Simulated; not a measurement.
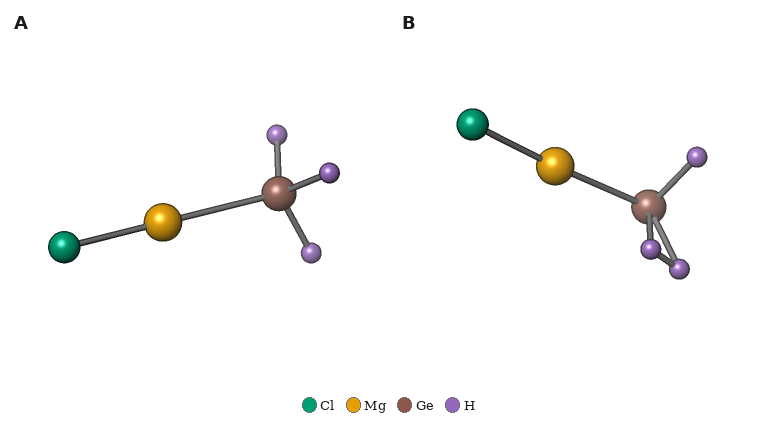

2 stationary structures of one formula. Geometries: PBE0-D4/def2-TZVP. Electronic energies: PBE0-D4/def2-TZVPP, without zero-point energy. No frequency run is at hand to confirm each as a minimum.

**Which structure is the most stable?**

A is lowest; B lies 33.6 kcal/mol above it.

Give E(B) − E(A) in kcal/mol at these levels too: RHF-CCSD(T) (frozen core)/def2-TZVPP; PBE0-D4/def2-TZVP; B3LYP-D4/def2-TZVPP; PBE-D4/def2-TZVPP; PBE0-D4/def2-TZVPP; r2SCAN-D4/def2-TZVPP; ωB97M-V/def2-TZVPP.

```
                               level  E(B) − E(A) (kcal/mol)
RHF-CCSD(T) (frozen core)/def2-TZVPP                   +37.7
                   PBE0-D4/def2-TZVP                   +33.7
                 B3LYP-D4/def2-TZVPP                   +32.6
                   PBE-D4/def2-TZVPP                   +29.3
                  PBE0-D4/def2-TZVPP                   +33.6
                r2SCAN-D4/def2-TZVPP                   +33.9
                  ωB97M-V/def2-TZVPP                   +34.1
```

Run times: 14 timed runs behind this (inputs of 6 atoms) took 1.8 to 44 s of wall time each (median 3.5 s), on 2 threads of Intel Xeon Platinum 8259CL. The hosts were shared with other jobs. The program was a development build.
